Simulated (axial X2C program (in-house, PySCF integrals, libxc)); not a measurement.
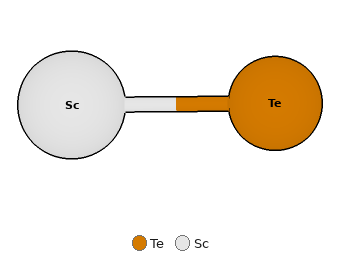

*The molecule at the reference distance of 2.484 Å.*

## Relativistic diatomic calculation for TeSc

System: TeSc, single determinant with Ω = 1/2.
Method: BLYP, two-component X2C with atomic mean-field Coulomb and Gaunt terms, Te dyall-cv3z, Sc dyall-cv3z (cores contracted) (axial X2C program (in-house, PySCF integrals, libxc)).

## The input
```
{"zs": [52, 21], "q": 0, "bas": ["dyall-cv3z", "dyall-cv3z"], "levels": ["PBE0", "HF", "BLYP"], "cc": true, "r0": 2.44, "thr": -1.0, "nmax": 90, "npts": 10, "nst": 2, "ntry": 6}
```

The line is the task of a batch: nuclear charges, charge, bases, the levels to run, a first guess of the distance and further settings. This report covers BLYP with spin-orbit coupling. The log is that of the reference distance 2.484 Å.

Hardware: 1 thread of Arm Neoverse V2, 24 GiB of memory available, shared host.

Launched within a batch (the task file carries these settings):
```bash
python <driver script> task.json out
```

## The program's output
```
two-component X2C + atomic mean field  BLYP
basis functions 255  fitting functions 1316  grid points 5804
iter        total energy     max residual
   1      -7555.368826222     1.67e-01
   2      -7555.373548116     1.08e-01
   3      -7555.378154097     3.04e-02
   4      -7555.378480195     1.08e-02
   5      -7555.378765612     4.76e-03
   6      -7555.378791489     1.31e-03
   7      -7555.378796935     3.51e-04
   8      -7555.378798456     4.58e-04
   9      -7555.378798842     8.28e-05
  10      -7555.378798903     7.09e-05
  11      -7555.378798915     1.98e-05
  12      -7555.378798917     4.27e-06
converged
one-electron -10826.38273728  Coulomb 3259.72871168  exact exchange 0.00000000  xc functional -217.15070002  nuclear repulsion 232.63345987  atomic mean-field constant -4.20753317
```

## The points of the curve

```
R (Å)   E (hartree)  dipole (D; origin at the first atom, positive when the second is positive)  highest filled (eV)  lowest empty (eV)
2.335  −7555.368800                                                                        4.79                −3.93              −3.19
2.409  −7555.375773                                                                        4.98                −3.99              −3.31
2.484  −7555.378799                                                                        5.17                −4.04              −3.42
2.571  −7555.378572                                                                        5.38                −4.10              −3.55
2.658  −7555.375395                                                                        5.59                −4.16              −3.66
```

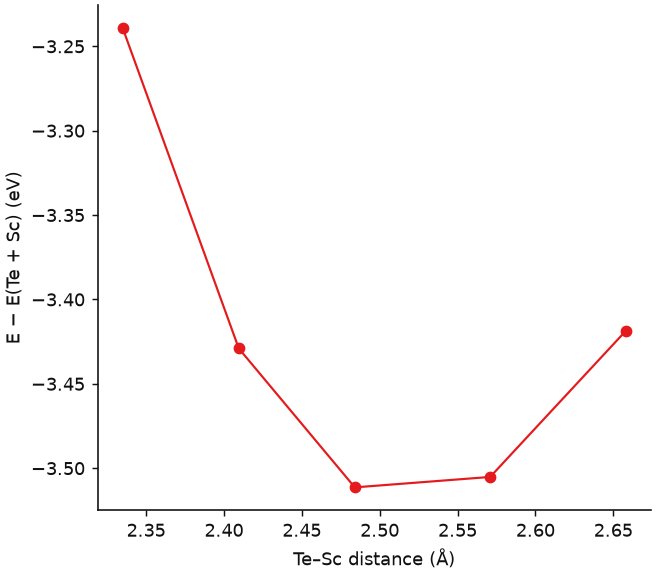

*Energy at 5 bond lengths, for one set of occupations held fixed; the line joins the points.*

A polynomial of degree 3 through 5 points gives rₑ = 2.521 Å, ωₑ = 322.6 cm⁻¹ and Bₑ = 0.07944 cm⁻¹. The minimum lies 3.52 eV below Te + Sc, each computed as one determinant at the same level.

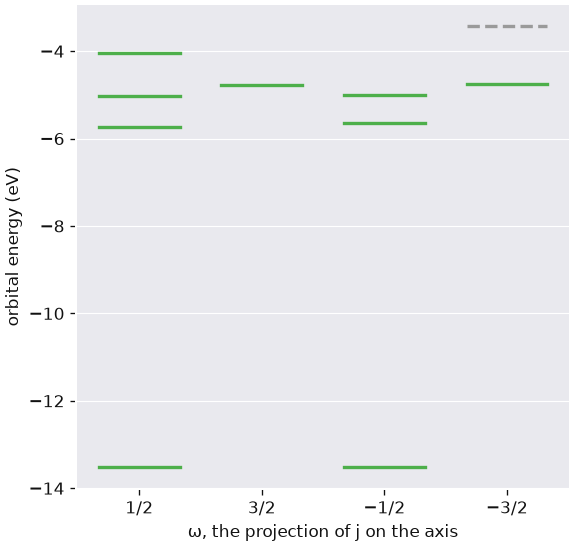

*Orbital energies near the frontier at 2.48 Å, filled (solid) and empty (dashed).*

The highest filled spinor (1/2; 48 % Sc s, 38 % Sc d) lies at −4.04 eV, the lowest empty one (−3/2; 100 % Sc d) at −3.42 eV.

## Results in brief

- outcome: converged
- bond length rₑ: 2.521 Å
- ωₑ: 322.6 cm⁻¹
- energy at the minimum: −7555.37913 hartree
- depth below the fragments: 3.52 eV
- wall time: 7.2 s
- peak memory: 0.7 GiB

## Remarks

Caveats: 5 of the 10 points asked for were kept.
